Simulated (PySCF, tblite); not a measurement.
# C4H2BrFO3, a complex of two parts as drawn: infrared bands, interaction energy, NMR shifts, core binding energies and electronic excitations, part 2 of 4

tblite 0.8.0 and PySCF 2.14.0. Atoms count from 0, parts from 1. The steps go on from the part before.

### 5 Nuclear shieldings: PBE0/pcSseg-1

The job: settings as JSON, then the geometry in Å.

```
{"job": {"kind": "nmr", "xc": "PBE0", "basis": "pcSseg-1"}, "charge": 0, "multiplicity": 1, "parts": [{"atoms": "0-8", "charge": 0, "multiplicity": 1}, {"atoms": "9-10", "charge": 0, "multiplicity": 1}]}
O     -1.771915    -1.639161    -0.749417
C     -0.838144    -0.964040    -0.411462
C     -0.626663     0.499427    -0.565409
C      0.563925     0.789301    -0.045533
C      1.164130    -0.473622     0.466438
O      2.203754    -0.669757     1.000146
O      0.247199    -1.482343     0.206499
H     -1.357332     1.134880    -1.027594
H      1.073882     1.730427     0.031528
Br    -3.612866    -0.594761    -1.992722
F     -4.946804     0.251720    -2.938835
```

Method: GIAO PBE0/pcSseg-1 NMR shielding, non-relativistic, gas phase.

Log:

```text
coarse grid: 53840 points
cycle   1  E = -3051.8147197233  dE =  5.876e-01  |g| = 1.422e+00  |ddm| = 3.383e+00
cycle   2  E = -3050.9236409496  dE =  8.911e-01  |g| = 2.572e+00  |ddm| = 2.590e+00
cycle   3  E = -3052.0807057100  dE = -1.157e+00  |g| = 3.939e-01  |ddm| = 2.042e+00
cycle   4  E = -3052.1021168001  dE = -2.141e-02  |g| = 1.997e-01  |ddm| = 3.469e-01
cycle   5  E = -3052.1085076370  dE = -6.391e-03  |g| = 4.870e-02  |ddm| = 1.343e-01
cycle   6  E = -3052.1088870560  dE = -3.794e-04  |g| = 1.431e-02  |ddm| = 3.508e-02
cycle   7  E = -3052.1089175991  dE = -3.054e-05  |g| = 5.344e-03  |ddm| = 9.780e-03
cycle   8  E = -3052.1089219705  dE = -4.371e-06  |g| = 1.359e-03  |ddm| = 4.141e-03
final grid: 113880 points
cycle   9  E = -3052.1089519626  dE =  1.181e-06  |g| = 2.895e-03  |ddm| = 3.566e-03
cycle  10  E = -3052.1089455219  dE =  6.441e-06  |g| = 6.522e-03  |ddm| = 6.511e-03
cycle  11  E = -3052.1089535803  dE = -8.058e-06  |g| = 3.473e-04  |ddm| = 4.412e-03
cycle  12  E = -3052.1089536076  dE = -2.722e-08  |g| = 6.113e-05  |ddm| = 3.204e-04
cycle  13  E = -3052.1089536082  dE = -6.389e-10  |g| = 1.349e-05  |ddm| = 4.063e-05
converged SCF energy = -3052.1089536082

GIAO shielding tensors (ppm)
atom      isotropic    diamagn.    paramagn.     s11        s22        s33       span
  0 O     -109.493     396.381    -505.874   -450.416   -184.305    306.242    756.658
  1 C        8.568     248.831    -240.264    -81.966     46.134     61.535    143.501
  2 C       42.742     256.206    -213.464    -85.729     67.596    146.361    232.090
  3 C       42.138     255.411    -213.273    -85.892     69.837    142.470    228.363
  4 C       17.559     248.460    -230.900    -88.118     51.654     89.142    177.261
  5 O     -186.938     396.428    -583.367   -590.441   -272.508    302.134    892.575
  6 O       29.568     401.158    -371.590    -98.581     -1.985    189.269    287.849
  7 H       23.749      29.640      -5.892     19.854     21.701     29.691      9.838
  8 H       24.656      30.365      -5.709     22.150     23.758     28.059      5.910
  9 Br    -602.369    3117.959   -3720.328  -2538.984  -2373.114   3104.990   5643.975
 10 F      592.238     469.855     122.382    494.954    625.620    656.139    161.185

== part 1 alone, relaxed ==
coarse grid: 8848 points
cycle   1  E = -378.5144330465  dE =  1.679e+00  |g| = 1.160e+00  |ddm| = 2.969e+00
cycle   2  E = -377.6591812342  dE =  8.553e-01  |g| = 2.444e+00  |ddm| = 2.669e+00
cycle   3  E = -378.7548355965  dE = -1.096e+00  |g| = 2.910e-01  |ddm| = 2.037e+00
cycle   4  E = -378.7678129610  dE = -1.298e-02  |g| = 1.297e-01  |ddm| = 2.495e-01
cycle   5  E = -378.7704594609  dE = -2.646e-03  |g| = 2.901e-02  |ddm| = 8.100e-02
cycle   6  E = -378.7706515332  dE = -1.921e-04  |g| = 6.170e-03  |ddm| = 2.650e-02
cycle   7  E = -378.7706591666  dE = -7.633e-06  |g| = 1.652e-03  |ddm| = 5.139e-03
final grid: 89200 points
cycle   8  E = -378.8447190732  dE =  1.151e-05  |g| = 1.724e-02  |ddm| = 2.515e-02
cycle   9  E = -378.8445802026  dE =  1.389e-04  |g| = 3.251e-02  |ddm| = 3.312e-02
cycle  10  E = -378.8447698281  dE = -1.896e-04  |g| = 3.206e-03  |ddm| = 2.255e-02
cycle  11  E = -378.8447716517  dE = -1.824e-06  |g| = 2.850e-04  |ddm| = 2.030e-03
cycle  12  E = -378.8447716653  dE = -1.360e-08  |g| = 7.413e-05  |ddm| = 1.966e-04
cycle  13  E = -378.8447716665  dE = -1.226e-09  |g| = 1.607e-05  |ddm| = 8.373e-05
cycle  14  E = -378.8447716666  dE = -6.833e-11  |g| = 2.926e-06  |ddm| = 1.842e-05
converged SCF energy = -378.8447716666

GIAO shielding tensors (ppm)
atom      isotropic    diamagn.    paramagn.     s11        s22        s33       span
  0 O     -170.955     396.955    -567.910   -570.783   -251.691    309.609    880.392
  1 C       16.012     247.685    -231.672    -85.164     56.655     76.546    161.710
  2 C       42.885     255.971    -213.087    -84.735     71.169    142.221    226.955
  3 C       42.884     255.969    -213.084    -84.756     71.186    142.223    226.980
  4 C       16.019     247.678    -231.659    -85.165     56.630     76.591    161.756
  5 O     -170.966     396.952    -567.917   -570.770   -251.727    309.600    880.369
  6 O       31.296     402.383    -371.088    -96.070     -2.317    192.274    288.344
  7 H       24.787      30.658      -5.871     22.312     24.177     27.874      5.562
  8 H       24.783      30.652      -5.869     22.307     24.174     27.868      5.561

== part 2 alone, relaxed ==
coarse grid: 12632 points
cycle   1  E = -2673.2037338092  dE = -1.105e+00  |g| = 8.490e-01  |ddm| = 1.515e+00
cycle   2  E = -2673.0891283153  dE =  1.146e-01  |g| = 1.051e+00  |ddm| = 8.776e-01
cycle   3  E = -2673.2331768878  dE = -1.440e-01  |g| = 3.366e-01  |ddm| = 7.267e-01
cycle   4  E = -2673.2521653315  dE = -1.899e-02  |g| = 5.052e-02  |ddm| = 1.864e-01
cycle   5  E = -2673.2523927328  dE = -2.274e-04  |g| = 4.943e-03  |ddm| = 3.092e-02
cycle   6  E = -2673.2523949276  dE = -2.195e-06  |g| = 8.443e-04  |ddm| = 4.531e-03
final grid: 24680 points
cycle   7  E = -2673.2523001954  dE =  2.386e-07  |g| = 1.461e-03  |ddm| = 1.228e-03
cycle   8  E = -2673.2522991767  dE =  1.019e-06  |g| = 2.867e-03  |ddm| = 2.269e-03
cycle   9  E = -2673.2523005623  dE = -1.386e-06  |g| = 1.235e-04  |ddm| = 1.494e-03
cycle  10  E = -2673.2523005632  dE = -8.285e-10  |g| = 9.020e-06  |ddm| = 5.358e-05
converged SCF energy = -2673.2523005632

GIAO shielding tensors (ppm)
atom      isotropic    diamagn.    paramagn.     s11        s22        s33       span
  0 Br   -1463.638    3117.669   -4581.307  -3760.263  -3760.261   3129.610   6889.873
  1 F      799.151     469.040     330.110    494.768    951.342    951.343    456.575
```

Run time: 37 s. Hardware: 1 thread of Intel Xeon Platinum 8559C, shared host; peak memory 0.88 GiB.

The references, computed at this level on geometries of the same kind, shield at (ppm): $^{1}$H TMS 31.72, $^{13}$C TMS 186.9, $^{19}$F CFCl3 170.9, $^{17}$O H2O 336.1, $^{79}$Br HBr 2622. Their shielding less the atom's gives the shift. The references are single molecules in the gas phase, so shifts against H2O, NH3, PH3, H3PO4 or CFCl3 are not on the usual liquid scales and can be off by tens of ppm.

```csv
atoms,environment,σ (ppm),δ (ppm)
C1,"carbon bonded to C, 2 O",8.6,178.4
C4,"carbon bonded to C, 2 O",17.6,169.4
C3,"carbon bonded to 2 C, H",42.1,144.8
C2,"carbon bonded to 2 C, H",42.7,144.2
H7,hydrogen on a carbon bonded to 2 C,23.75,7.97
H8,hydrogen on a carbon bonded to 2 C,24.66,7.06
O5,oxygen bonded to C,-186.9,523.0
O0,oxygen bonded to C,-109.5,445.6
O6,oxygen bonded to 2 C,29.6,306.5
Br9,bromine bonded to F,-602,3224
F10,fluorine bonded to Br,592.2,-421.3
```

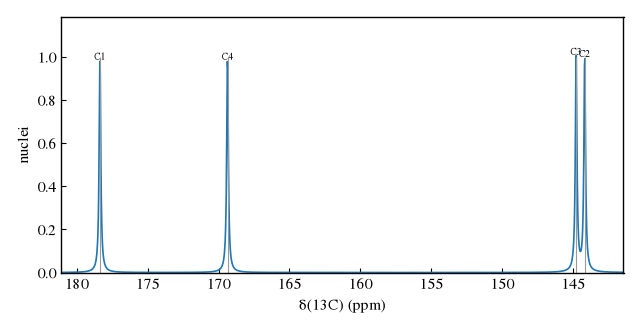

$^{13}$C lines at the computed shifts, without couplings. Lines are broadened to a width of 0.14 ppm (Lorentzian).

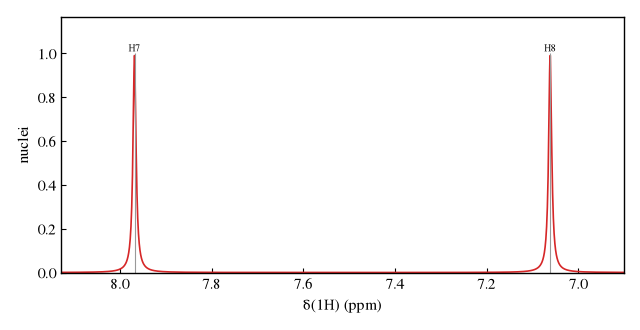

$^{1}$H lines at the computed shifts, without couplings. Lines are broadened to a width of 0.01 ppm (Lorentzian).

The run also stored atomic charges by several schemes (e):

```csv
atoms,Mulliken,IAO,Hirshfeld,ESP fit
O0,-0.38,-0.37,-0.17,-0.32
C1,0.60,0.54,0.22,0.64
C2,-0.14,-0.17,-0.02,-0.15
C3,-0.12,-0.17,-0.01,-0.34
C4,0.54,0.52,0.22,0.79
O5,-0.30,-0.35,-0.20,-0.44
O6,-0.40,-0.31,-0.09,-0.42
Br9,0.32,0.33,0.10,0.03
F10,-0.40,-0.42,-0.20,-0.18
```

Hirshfeld charges:

```csv
atom,value (e)
O0,-0.17
C1,0.22
C2,-0.02
C3,-0.01
C4,0.22
O5,-0.20
O6,-0.09
H7,0.07
H8,0.09
Br9,0.10
F10,-0.20
```

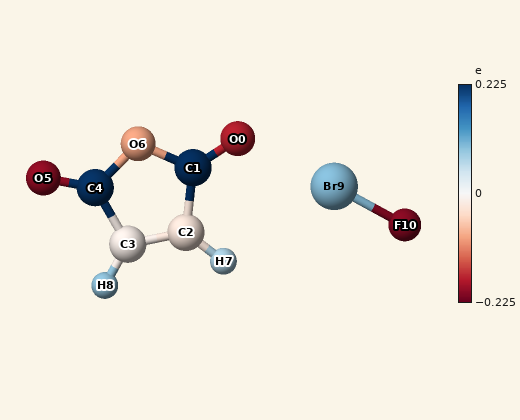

Hirshfeld charges, as colours on the atoms.

Mayer bond orders: O0–C1 1.86, C1–C2 1.02, C2–C3 1.72, C3–C4 1.00, C4–O5 2.07, C4–O6 0.95, O6–C1 1.05, Br9–F10 0.82.

Ring of atoms C1, C2, C3, C4, O6: NICS(0) -0.4, NICS(1) -3.7, NICS(1)zz -3.1 ppm (means of both faces).

What binding changes (parts relaxed alone, same level, their own basis):

```csv
atom,σ alone (ppm),σ in the cluster,shift on binding (ppm)
Br9,-1463.64,-602.37,-861.27
F10,799.15,592.24,+206.91
O0,-170.95,-109.49,-61.46
O5,-170.97,-186.94,+15.97
C1,16.01,8.57,+7.44
H7,24.79,23.75,+1.04
H8,24.78,24.66,+0.13
```

### 6 X-ray photoelectron lines: SCAN, X2C

The job, as its differences from that of step 5:

```diff
@@ -1,2 +1,2 @@
-{"job": {"kind": "nmr", "xc": "PBE0", "basis": "pcSseg-1"}, "charge": 0, "multiplicity": 1, "parts": [{"atoms": "0-8", "charge": 0, "multiplicity": 1}, {"atoms": "9-10", "charge": 0, "multiplicity": 1}]}
+{"job": {"kind": "xps", "holes": 3}, "charge": 0, "multiplicity": 1, "parts": [{"atoms": "0-8", "charge": 0, "multiplicity": 1}, {"atoms": "9-10", "charge": 0, "multiplicity": 1}]}
 O     -1.771915    -1.639161    -0.749417
```

With the program's defaults for keys left out, this is: delta-SCF UKS SCAN, pcX-2 on the ionised atom, pcseg-1 elsewhere, spin-free X2C.

Log:

```text
ground state, core basis on atom 0 (O), 180 functions
  cycle   1  E = -3077.53572997  |g| = 1.18e+00
  cycle   2  E = -3076.19471492  |g| = 2.86e+00
  cycle   3  E = -3077.76122770  |g| = 3.92e-01
  cycle   4  E = -3077.78593209  |g| = 1.92e-01
  cycle   5  E = -3077.79143069  |g| = 8.09e-02
  cycle   6  E = -3077.79258998  |g| = 3.42e-02
  cycle   7  E = -3077.79276789  |g| = 1.61e-02
  cycle   8  E = -3077.79281705  |g| = 7.51e-03
  cycle   9  E = -3077.79283072  |g| = 1.75e-03
  cycle  10  E = -3077.79282886  |g| = 4.13e-04
  E(ground) = -3077.94659876 Eh
hole in O 1s of atom 0
  cycle   1  E = -3057.11431777  |g| = 2.23e+00
  cycle   2  E = -3054.45687886  |g| = 2.88e+00
  cycle   3  E = -3055.26371188  |g| = 1.84e+00
  cycle   4  E = -3056.63064449  |g| = 1.10e+00
  cycle   5  E = -3055.69544341  |g| = 1.35e+00
  cycle   6  E = -3057.69465276  |g| = 7.77e-01
  cycle   7  E = -3057.95249818  |g| = 1.64e-01
  cycle   8  E = -3057.96150121  |g| = 9.06e-02
  cycle   9  E = -3057.96424209  |g| = 5.46e-02
  cycle  10  E = -3057.96525480  |g| = 3.87e-02
  cycle  11  E = -3057.96573833  |g| = 2.19e-02
  cycle  12  E = -3057.96600886  |g| = 8.52e-03
  cycle  13  E = -3057.96605457  |g| = 3.75e-03
  cycle  14  E = -3057.96606063  |g| = 1.11e-03
  cycle  15  E = -3057.96606301  |g| = 6.16e-04
  cycle  16  E = -3057.96606092  |g| = 4.56e-04
  E(ion) = -3058.12215292 Eh   <S^2> = 0.7690   hole on atom = 1.000   binding energy = 539.451 eV
ground state, core basis on atom 1 (C), 180 functions
  cycle   1  E = -3077.77250135  |g| = 1.06e-01
  cycle   2  E = -3077.76273644  |g| = 2.38e-01
  cycle   3  E = -3077.77373326  |g| = 3.60e-02
  cycle   4  E = -3077.77371634  |g| = 3.74e-02
  cycle   5  E = -3077.77401963  |g| = 3.86e-03
  cycle   6  E = -3077.77402208  |g| = 1.81e-03
  cycle   7  E = -3077.77402462  |g| = 4.58e-04
  E(ground) = -3077.93053438 Eh
hole in C 1s of atom 1
  cycle   1  E = -3066.32709837  |g| = 1.51e+00
  cycle   2  E = -3058.41654399  |g| = 3.77e+00
  cycle   3  E = -3064.16135624  |g| = 1.92e+00
  cycle   4  E = -3065.57825768  |g| = 1.18e+00
  cycle   5  E = -3066.31270118  |g| = 9.79e-01
  cycle   6  E = -3066.83530924  |g| = 3.01e-01
  cycle   7  E = -3066.64306748  |g| = 6.07e-01
  cycle   8  E = -3066.87324011  |g| = 1.70e-01
  cycle   9  E = -3066.88882621  |g| = 9.66e-02
  cycle  10  E = -3066.89540900  |g| = 5.16e-02
  cycle  11  E = -3066.89579494  |g| = 3.61e-02
  cycle  12  E = -3066.89584281  |g| = 3.30e-02
  cycle  13  E = -3066.89650721  |g| = 1.93e-02
  cycle  14  E = -3066.89681486  |g| = 1.01e-02
  cycle  15  E = -3066.89691326  |g| = 5.39e-03
  cycle  16  E = -3066.89693909  |g| = 3.22e-03
  cycle  17  E = -3066.89695542  |g| = 3.67e-03
  cycle  18  E = -3066.89697886  |g| = 1.24e-03
  cycle  19  E = -3066.89698498  |g| = 1.07e-03
  cycle  20  E = -3066.89698553  |g| = 1.07e-03
  cycle  21  E = -3066.89698568  |g| = 5.56e-04
  cycle  22  E = -3066.89698662  |g| = 2.22e-04
  E(ion) = -3067.05218114 Eh   <S^2> = 0.9962   hole on atom = 1.000   binding energy = 296.015 eV
ground state, core basis on atom 10 (F), 180 functions
  cycle   1  E = -3077.81156138  |g| = 1.16e-01
  cycle   2  E = -3077.81099026  |g| = 6.07e-02
  cycle   3  E = -3077.80883155  |g| = 1.18e-01
  cycle   4  E = -3077.81167990  |g| = 1.64e-02
  cycle   5  E = -3077.81173520  |g| = 4.36e-03
  cycle   6  E = -3077.81173865  |g| = 1.13e-03
  cycle   7  E = -3077.81173990  |g| = 4.66e-04
  E(ground) = -3077.96912076 Eh
hole in F 1s of atom 10
  cycle   1  E = -3051.46751564  |g| = 2.59e+00
  cycle   2  E = -3050.07066479  |g| = 2.49e+00
  cycle   3  E = -3045.47666373  |g| = 2.20e+00
  cycle   4  E = -3050.83294028  |g| = 1.25e+00
  cycle   5  E = -3052.04724759  |g| = 9.04e-01
  cycle   6  E = -3052.31884140  |g| = 4.11e-01
  cycle   7  E = -3052.36553797  |g| = 3.19e-01
  cycle   8  E = -3052.40043032  |g| = 1.36e-01
  cycle   9  E = -3052.40991012  |g| = 8.53e-02
  cycle  10  E = -3052.41499298  |g| = 4.10e-02
  cycle  11  E = -3052.41577159  |g| = 3.10e-02
  cycle  12  E = -3052.41619807  |g| = 5.48e-03
  cycle  13  E = -3052.41621604  |g| = 4.01e-03
  cycle  14  E = -3052.41622942  |g| = 1.68e-03
  cycle  15  E = -3052.41623666  |g| = 1.35e-03
  cycle  16  E = -3052.41624617  |g| = 8.18e-04
  cycle  17  E = -3052.41625115  |g| = 5.51e-04
  cycle  18  E = -3052.41625627  |g| = 4.62e-04
  E(ion) = -3052.57902212 Eh   <S^2> = 0.7891   hole on atom = 1.000   binding energy = 690.900 eV

== part 1 alone, relaxed ==
ground state, core basis on atom 0 (O), 139 functions
  cycle   1  E = -379.08109692  |g| = 1.14e+00
  cycle   2  E = -377.76865530  |g| = 2.82e+00
  cycle   3  E = -379.28887554  |g| = 4.16e-01
  cycle   4  E = -379.31837513  |g| = 1.84e-01
  cycle   5  E = -379.32376907  |g| = 5.87e-02
  cycle   6  E = -379.32447395  |g| = 2.41e-02
  cycle   7  E = -379.32454652  |g| = 1.69e-02
  cycle   8  E = -379.32460759  |g| = 3.03e-03
  cycle   9  E = -379.32461077  |g| = 5.02e-04
  cycle  10  E = -379.32461034  |g| = 3.82e-04
  E(ground) = -379.33964632 Eh
hole in O 1s of atom 0
  cycle   1  E = -358.68890118  |g| = 2.22e+00
  cycle   2  E = -356.79327568  |g| = 2.57e+00
  cycle   3  E = -358.34613677  |g| = 1.49e+00
  cycle   4  E = -359.45758942  |g| = 4.20e-01
  cycle   5  E = -359.48093910  |g| = 3.02e-01
  cycle   6  E = -359.52005823  |g| = 9.92e-02
  cycle   7  E = -359.52373843  |g| = 3.66e-02
  cycle   8  E = -359.52433505  |g| = 9.05e-03
  cycle   9  E = -359.52436663  |g| = 2.92e-03
  cycle  10  E = -359.52437163  |g| = 1.92e-03
  cycle  11  E = -359.52437333  |g| = 1.31e-03
  cycle  12  E = -359.52437512  |g| = 6.02e-04
  cycle  13  E = -359.52437659  |g| = 5.10e-04
  cycle  14  E = -359.52437585  |g| = 3.07e-04
  E(ion) = -359.53994466 Eh   <S^2> = 0.7665   hole on atom = 1.000   binding energy = 538.777 eV
ground state, core basis on atom 1 (C), 139 functions
  cycle   1  E = -379.30416428  |g| = 9.46e-02
  cycle   2  E = -379.29775155  |g| = 1.95e-01
  cycle   3  E = -379.30509022  |g| = 2.93e-02
  cycle   4  E = -379.30518495  |g| = 1.84e-02
  cycle   5  E = -379.30526831  |g| = 2.05e-03
  cycle   6  E = -379.30527038  |g| = 1.53e-03
  cycle   7  E = -379.30527013  |g| = 2.54e-04
  E(ground) = -379.32311857 Eh
hole in C 1s of atom 1
  cycle   1  E = -367.89255984  |g| = 1.51e+00
  cycle   2  E = -364.55289503  |g| = 2.86e+00
  cycle   3  E = -367.50994068  |g| = 1.33e+00
  cycle   4  E = -368.27173821  |g| = 6.35e-01
  cycle   5  E = -368.31717878  |g| = 5.32e-01
  cycle   6  E = -368.42553276  |g| = 1.84e-01
  cycle   7  E = -368.43794558  |g| = 5.43e-02
  cycle   8  E = -368.43902730  |g| = 2.31e-02
  cycle   9  E = -368.43931692  |g| = 7.92e-03
  cycle  10  E = -368.43935543  |g| = 4.45e-03
  cycle  11  E = -368.43937824  |g| = 3.05e-03
  cycle  12  E = -368.43939804  |g| = 2.51e-03
  cycle  13  E = -368.43941739  |g| = 1.70e-03
  cycle  14  E = -368.43942948  |g| = 1.39e-03
  cycle  15  E = -368.43943738  |g| = 8.60e-04
  cycle  16  E = -368.43943968  |g| = 9.89e-04
  cycle  17  E = -368.43944103  |g| = 3.56e-04
  E(ion) = -368.45552690 Eh   <S^2> = 0.7926   hole on atom = 1.000   binding energy = 295.722 eV

== part 2 alone, relaxed ==
ground state, core basis on atom 1 (F), 72 functions
  cycle   1  E = -2698.47705806  |g| = 5.28e-01
  cycle   2  E = -2698.15843832  |g| = 1.41e+00
  cycle   3  E = -2698.52176839  |g| = 6.62e-02
  cycle   4  E = -2698.52257768  |g| = 2.84e-02
  cycle   5  E = -2698.52278298  |g| = 2.82e-03
  cycle   6  E = -2698.52278670  |g| = 8.26e-04
  cycle   7  E = -2698.52278661  |g| = 5.70e-05
  E(ground) = -2698.66074300 Eh
hole in F 1s of atom 1
  cycle   1  E = -2672.13348110  |g| = 2.58e+00
  cycle   2  E = -2672.00461610  |g| = 2.20e+00
  cycle   3  E = -2673.00379334  |g| = 3.39e-01
  cycle   4  E = -2673.03194499  |g| = 1.33e-01
  cycle   5  E = -2673.04179155  |g| = 2.40e-02
  cycle   6  E = -2673.04214298  |g| = 5.68e-03
  cycle   7  E = -2673.04215220  |g| = 1.02e-03
  cycle   8  E = -2673.04215479  |g| = 2.58e-04
  E(ion) = -2673.18389889 Eh   <S^2> = 0.7601   hole on atom = 1.000   binding energy = 693.260 eV
```

Wall time 55 s (1 thread of Intel Xeon Platinum 8559C, shared host); peak memory 0.55 GiB.

The holes in one table. −ε is the ground-state orbital energy:

```csv
hole,stands for,environment,ΔSCF (eV),−ε (eV),⟨S²⟩
O1s on O0,O0,oxygen bonded to C,539.45,518.7,0.769
C1s on C1,C1,"carbon bonded to C, 2 O",296.02 (doubtful),279.1,0.996
F1s on F10,F10,fluorine bonded to Br,690.90,666.5,0.789
```

Doubtful: the ion did not converge, its hole moved, or its ⟨S²⟩ is well above 0.75.

What binding changes (parts relaxed alone, same level, their own basis):

```csv
hole,alone (eV),in the cluster,change (eV)
O1s on O0,538.78,539.45,+0.67
F1s on F10,693.26,690.90,-2.36
```

(Part 2 of 4 ends here.)
